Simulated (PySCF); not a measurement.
```xyz
4

F    -0.2263    1.2380   -0.1760
C     0.0279    0.0034    0.4721
F    -0.9477   -0.8112   -0.1562
F     1.1870   -0.4111   -0.2313
```

Geometry: PBE0-D3(BJ)/ma-def2-SVP.

Computed with PySCF 2.14.0, density-fitted response routines, DFT single point, gas phase, functional wB97X.

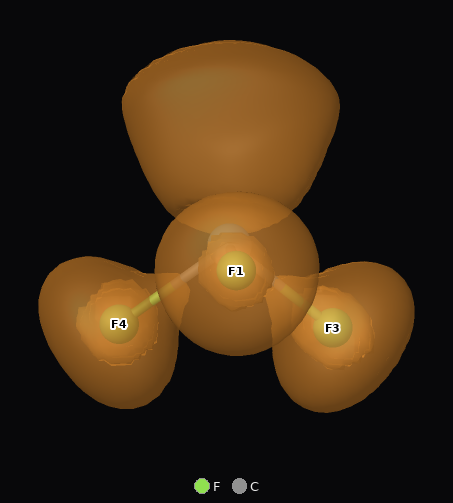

CF$_{3}$ (SMILES F[C-](F)F) (charge −1). Isosurface of the electron localisation function at 0.75 (orange), seen from one side. Core shells and regions of very low density are left out.

> Where are the electrons localised?

The surface consists of three regions on F in which the atom's valence shell and bonds are merged and one lobe on C, pointing away from the bonds (lone pairs).

Values along some short contacts:
C–F (1.42 Å): the ELF peaks at about 0.80 between the atoms: a shared but strongly polarised pair.

The PySCF run behind this (4 atoms in its input) needed 3.2 s of wall time on one thread of Arm Neoverse V1, with a peak memory of 0.49 GiB. The host was shared with other jobs, which can slow a run.
